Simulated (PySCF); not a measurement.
Core-level calculation, with input and output: C₂H₆B₂F₂

- system: C₂H₆B₂F₂, SMILES CBCB(F)F
- method: delta-SCF UKS HF, pcX-2 on the ionised atom, pcseg-1 elsewhere, spin-free X2C (PySCF 2.14.0)

Figures and captions count atoms from 1; the log counts them from 0 in places.

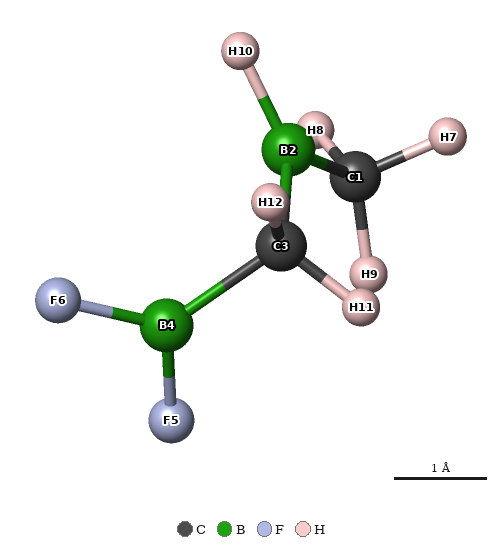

Figure 1. The structure (ball-and-stick view, seen at a tilt; atoms are numbered from 1 in the order of the input). Bond lengths as drawn: B–C 1.56 to 1.57 Å, B–F 1.32 Å, B–H 1.21 Å and C–H 1.10 to 1.11 Å.

### Summary

| quantity | value |
| --- | --- |
| outcome | converged |
| hardware | 1 CPU thread, shared host |
| wall time | 17 s |
| peak memory | 0.55 GiB |

### Input file
```
{"job": {"kind": "xps", "xc": "HF"}, "charge": 0, "multiplicity": 1}
C      1.597332    -0.180203     0.623661
B      0.614094    -0.109662    -0.585019
C     -0.736425     0.686589    -0.520017
B     -1.786803    -0.304222     0.061317
F     -1.932088    -0.477721     1.365171
F     -2.556293    -1.051202    -0.709859
H      2.349555     0.610689     0.425298
H      2.165830    -1.120463     0.681617
H      1.144829     0.050107     1.600033
H      0.894782    -0.680504    -1.618993
H     -0.656248     1.525650     0.190022
H     -1.067383     1.017580    -1.514664
```

The first line tells a small driver script what to run in PySCF; the rest is the geometry in Å.

Run as:
```bash
OMP_NUM_THREADS=1 python <driver script> task.json out
```

### What the program printed
```
ground state, core basis on atom 0 (C), 145 functions
  cycle   1  E = -327.65860682  |g| = 6.14e-01
  cycle   2  E = -327.73814689  |g| = 3.08e-01
  cycle   3  E = -327.75440356  |g| = 6.59e-02
  cycle   4  E = -327.75578358  |g| = 1.08e-02
  cycle   5  E = -327.75584150  |g| = 2.57e-03
  cycle   6  E = -327.75584638  |g| = 6.01e-04
  cycle   7  E = -327.75584666  |g| = 1.34e-04
  E(ground) = -327.75584666 Eh
hole in C 1s of atom 0
  cycle   1  E = -316.54462449  |g| = 1.49e+00
  cycle   2  E = -316.91761272  |g| = 7.18e-01
  cycle   3  E = -317.08467105  |g| = 9.36e-02
[... 6 cycles left out ...]
  E(ion) = -317.08910145 Eh   <S^2> = 0.7816   hole on atom = 1.000   binding energy = 290.257 eV
ground state, core basis on atom 1 (B), 145 functions
[... 4 cycles left out ...]
  E(ground) = -327.75131549 Eh
hole in B 1s of atom 1
[... 9 cycles left out ...]
  E(ion) = -320.53450186 Eh   <S^2> = 0.7743   hole on atom = 1.000   binding energy = 196.380 eV
ground state, core basis on atom 2 (C), 145 functions
[... 4 cycles left out ...]
  E(ground) = -327.75703616 Eh
hole in C 1s of atom 2
[... 9 cycles left out ...]
  E(ion) = -317.09308848 Eh   <S^2> = 0.7781   hole on atom = 1.000   binding energy = 290.181 eV
ground state, core basis on atom 3 (B), 145 functions
[... 5 cycles left out ...]
  E(ground) = -327.76348116 Eh
hole in B 1s of atom 3
[... 9 cycles left out ...]
  E(ion) = -320.40524733 Eh   <S^2> = 0.7704   hole on atom = 1.000   binding energy = 200.228 eV
ground state, core basis on atom 4 (F), 145 functions
[... 2 cycles left out ...]
  cycle   3  E = -327.81278485  |g| = 4.60e-03
  cycle   4  E = -327.81278793  |g| = 4.94e-04
  E(ground) = -327.81278793 Eh
hole in F 1s of atom 4
  cycle   1  E = -301.47847090  |g| = 2.56e+00
  cycle   2  E = -302.14597823  |g| = 1.13e+00
  cycle   3  E = -302.35027291  |g| = 8.21e-02
  cycle   4  E = -302.35188503  |g| = 2.16e-02
  cycle   5  E = -302.35207969  |g| = 1.11e-02
  cycle   6  E = -302.35214741  |g| = 3.09e-03
  cycle   7  E = -302.35215383  |g| = 6.90e-04
  cycle   8  E = -302.35215421  |g| = 2.36e-04
  E(ion) = -302.35215421 Eh   <S^2> = 0.7603   hole on atom = 1.000   binding energy = 692.819 eV
```

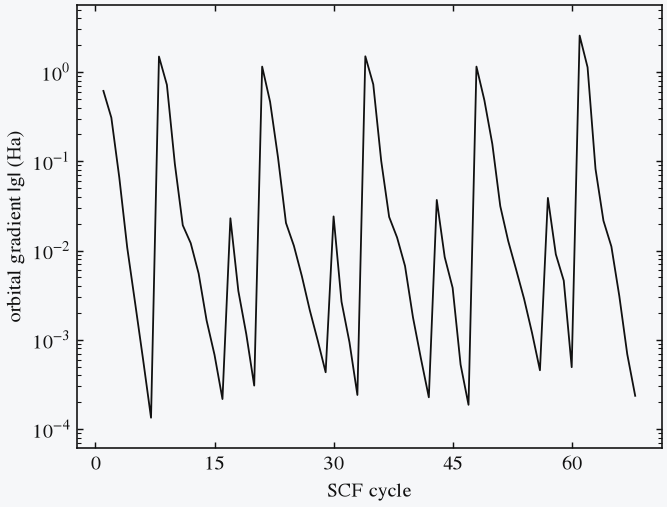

Figure 2. Convergence of the self-consistent field: orbital gradient |g| against the SCF cycle. All cycles printed in the log are drawn one after another.

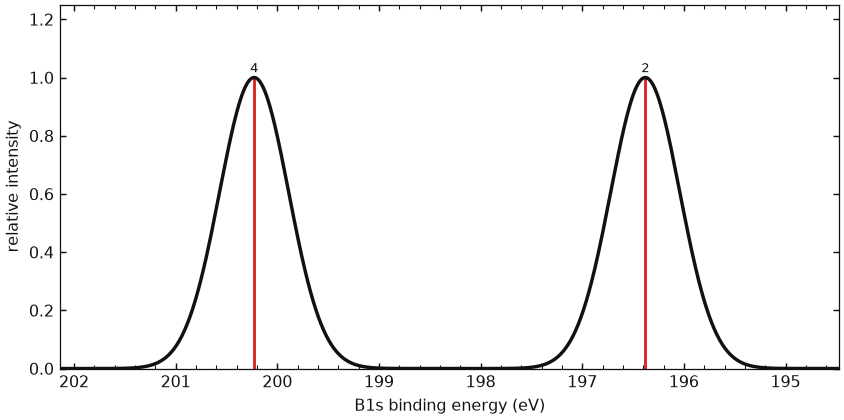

Figure 3. B1s binding energies by ΔSCF of the atoms computed, labelled by atom number, with a Gaussian envelope of 0.8 eV full width. They run from 196.38 eV (atom 2) to 200.23 eV (atom 4).

Hardware: one thread of Arm Neoverse V2. The machine was shared with other jobs.
